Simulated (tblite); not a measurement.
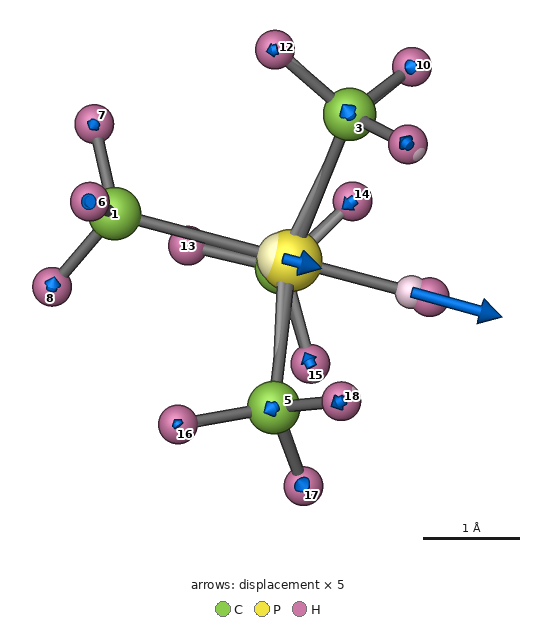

A relaxation of C4H13P. The starting structure is drawn faded, the final one solid; blue arrows show the displacements, magnified 5 times. The two geometries are superimposed by the best rigid fit.

Style: ball-and-stick. Shown from a free direction.

These are results of GFN2-xTB geometry optimisation, gas phase (tblite 0.8.0), not measurements. 

**Describe the change and its energy.**

The atom that moves furthest after the best rigid fit is an H atom (0.20 Å). By element the largest moves are H 0.20 Å, P 0.09 Å, C 0.05 Å. Among the contacts that change: H–P 1.401 → 1.513 Å, C–P 1.840 → 1.923 Å, C–H 1.126 → 1.087 Å, C–P 1.819 → 1.839 Å. Bond angles that change, for instance: C–P–H 81.9° → 86.4°, C–P–C 97.5° → 93.6°, C–P–H 82.9° → 86.4°. After 23 geometry steps the energy has fallen by 0.451 eV.
